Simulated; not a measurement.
# SnO₂: infrared lines

SnO₂, trigonal, space group P3̄m1 (No. 164), a = 3.176 Å and c = 4.474 Å. Zone-centre modes computed with LDA by linear response (a plane-wave cutoff of 420 eV and 12 × 12 × 6 k-points), at the computed lattice constants. Each line is drawn with a width of 8 cm⁻¹, chosen for the plot; the lines are those of transverse modes, and the longitudinal ones of polar modes lie higher.

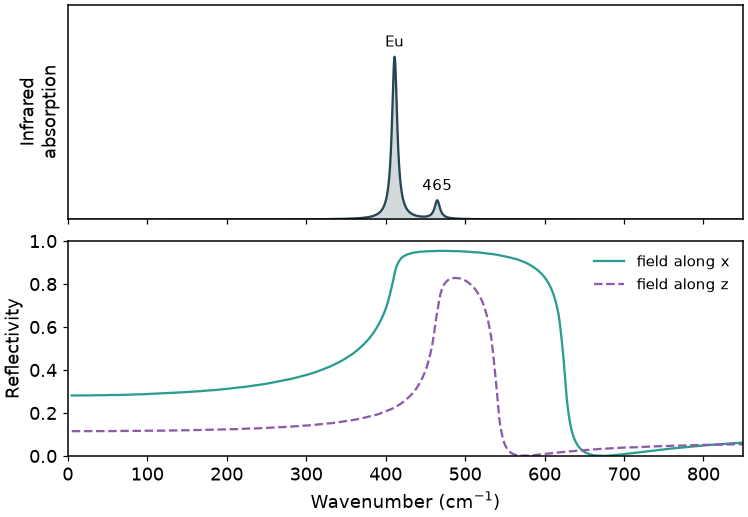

The primitive cell has three atoms, so there are 6 optical modes at the zone centre; they fall on four frequencies. In the infrared spectrum the Eu mode at 411.3 cm⁻¹ stands out. With the field along x more than 80 % of the light is reflected from about 410 to 605 cm⁻¹: the reststrahlen band. The reflectivity treats each mode as an oscillator whose damping is assumed to be 2 % of its frequency.

This is a hypothetical crystal: its structure was drawn up for calculations, not measured.

Measured cost: 100 s on 2 threads of Arm Neoverse V2, shared host (DFPT phonons, LDA, SnO2, 3 atoms, k-mesh 12×12×6, cutoff 420 eV).
